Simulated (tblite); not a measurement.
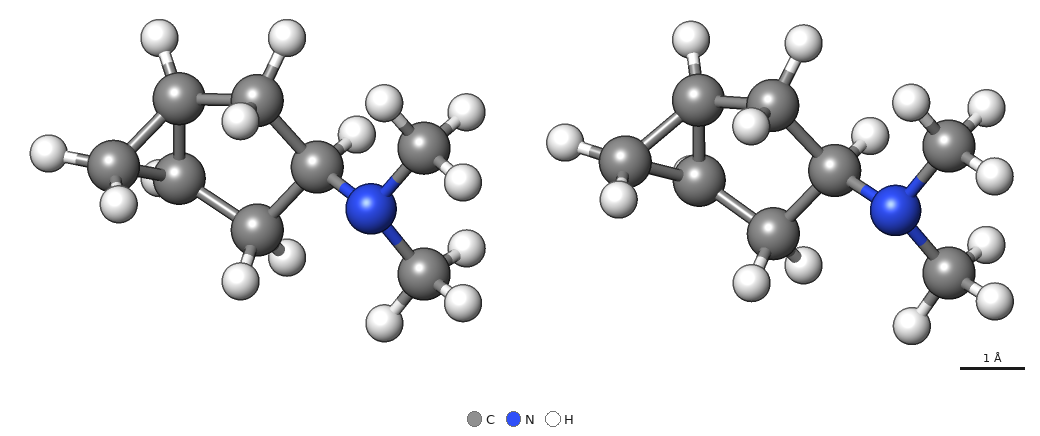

Two geometries of C₈H₁₅N, drawn at one scale. One is the start of a relaxation, the other its converged end. A ball-and-stick model, seen at a tilt.

Level of theory: GFN2-xTB geometry optimisation, gas phase in tblite 0.8.0. 

> Which of the two is the end point?

The left one is the relaxed one. Over 71 geometry steps the energy falls by 0.175 eV. An H atom moves most after the best rigid fit: 0.34 Å. Largest moves by element: H 0.34 Å, C 0.18 Å, N 0.08 Å. Among the contacts that change: C–N 1.479 → 1.457 Å, C–H 1.110 → 1.089 Å, C–C 1.503 → 1.516 Å, C–H 1.122 → 1.109 Å. Among the angles between lasting bonds that change: C–C–C 121.9° → 116.6°, C–C–C 121.1° → 116.6°, C–C–H 118.1° → 121.9°.

Timing: the GFN2-xTB geometry optimisation behind this (24 atoms in its input) took 0.48 s of wall time on one thread of Intel Xeon Platinum 8488C, with a peak memory of 0.18 GiB. The host was shared with other jobs.
